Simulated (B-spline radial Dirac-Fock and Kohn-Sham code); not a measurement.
Neutral Fm, O4 (5d3/2) edge at 153.4 eV (a computed orbital energy). Method: the first Born approximation on oscillator strengths in a Dirac–Hartree–Slater potential with a Latter tail, continuum alone (no white lines or fine structure) (computed with a B-spline radial code).

What should this plot look like? Energy-differential cross section of an inner-shell edge in electron energy loss, for the beam voltage and collection angle in the key.

The spectrum shows a delayed maximum about 15 eV above the edge: 180 b/eV just above threshold, 320 b/eV at most and 4.6 b/eV 300 eV higher, for 60 kV, 10 mrad. Integrated over the first 100 eV that is 16300 b. For 300 kV, 20 mrad the peak is 230 b/eV. For 200 kV, 10 mrad the peak is 220 b/eV.

Here it is:

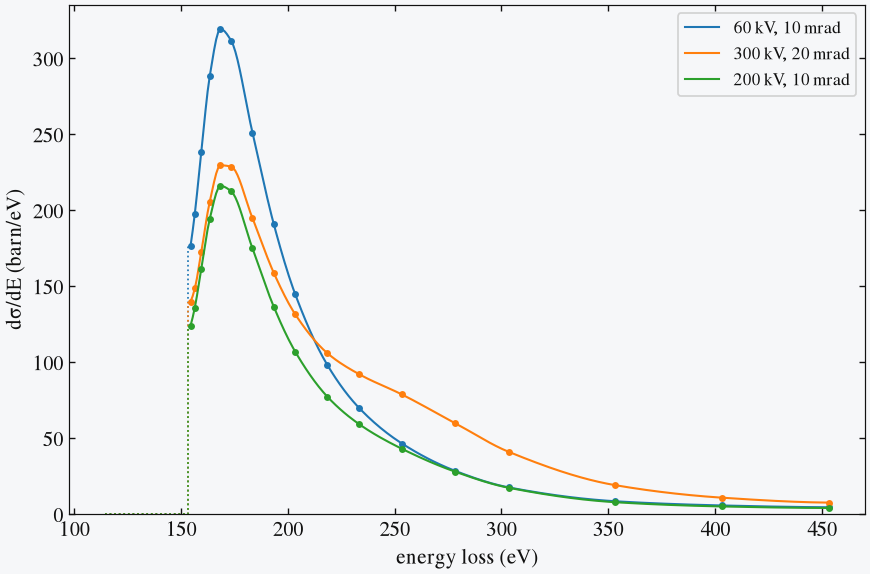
